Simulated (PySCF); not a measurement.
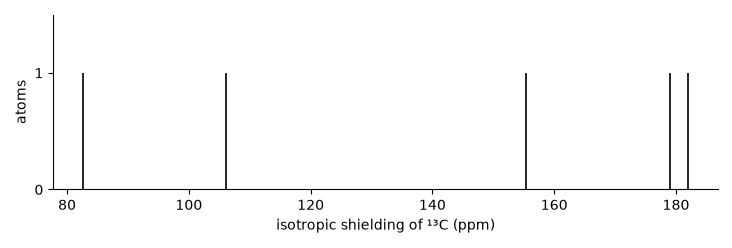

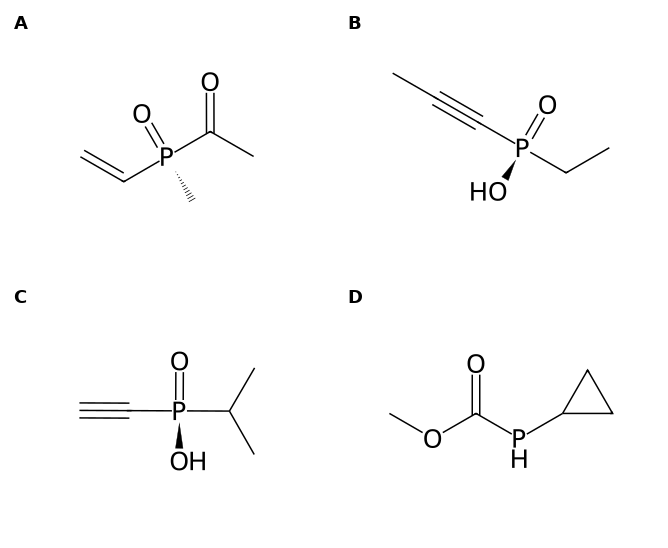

The sticks are computed shieldings of one of the molecules, for one fixed geometry (GFN2-xTB) with near-equal lines merged to their mean. Low shielding means a high chemical shift. Method: GIAO PBE0/pcSseg-1 NMR shielding, non-relativistic, gas phase (PySCF 2.14.0).

### Which molecule gives this pattern?

B, `CC#C[P@@](=O)(O)CC`. Its 5 C atoms give lines at 82.7, 106.1, 155.4, 179.1, 181.9 ppm.

The geometry is semi-empirical. Around P such bond lengths and angles can be off by a tenth of an ångström or more and by several degrees, and values that hang on the shape move with them.

Cost: 4 timed runs behind this (PBE0/pcSseg-1 NMR shielding; inputs of 17 atoms) took 77 s to 1.8 min of wall time each, on one thread (processor not recorded).
